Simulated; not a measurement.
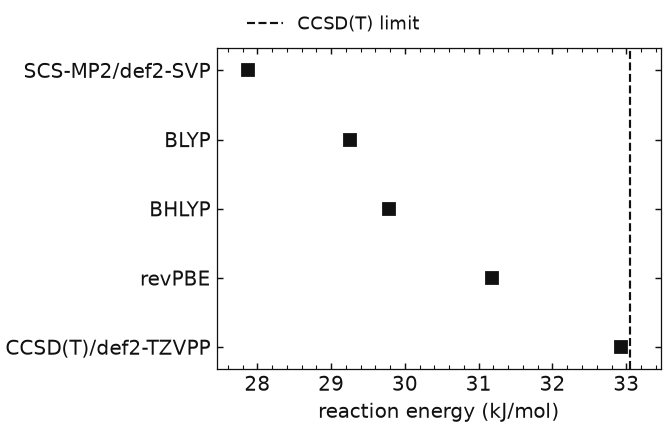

Electronic reaction energy of C₂H₇FSn (C[CH2][SnH2][F]) + SnNH₅ ([NH2][SnH3]) → CH₇NSn (C[NH][SnH3]) + CH₅FSn ([CH3][SnH2][F]) (SMILES in brackets) at several levels (functionals in def2-TZVPP unless a basis is named), isolated molecules at PBE0-D4 triple-zeta geometries, minima by their frequencies, no zero-point or thermal terms. The line is frozen-core CCSD(T) at the basis limit (MP2 extrapolated from triple and quadruple zeta, plus CCSD(T) less MP2 in a smaller set). The distance of SCS-MP2/def2-SVP and CCSD(T)/def2-TZVPP to the limit includes basis error. Core potentials past Kr.

Q: Which level comes closest to the line (CCSD(T) limit), and which misses most?

A: Closest CCSD(T)/def2-TZVPP (32.9 kJ/mol), against 33.1 kJ/mol; farthest SCS-MP2/def2-SVP (27.9 kJ/mol).

Q: What do zero-point energy and temperature add?

A: Zero-point change −1.4 kJ/mol; at 298.15 K and 1 bar the CCSD(T) limit plus thermal terms gives an enthalpy of reaction of 31.8 and a free energy of 30.8 kJ/mol (harmonic PBE0-D4 modes, ideal gas).

Known limits of this run: outer-core shells are correlated without core-valence functions, which makes the correlated values less sure; spin-orbit coupling is left out, and with Sn it can shift these values; one conformer of each flexible molecule.
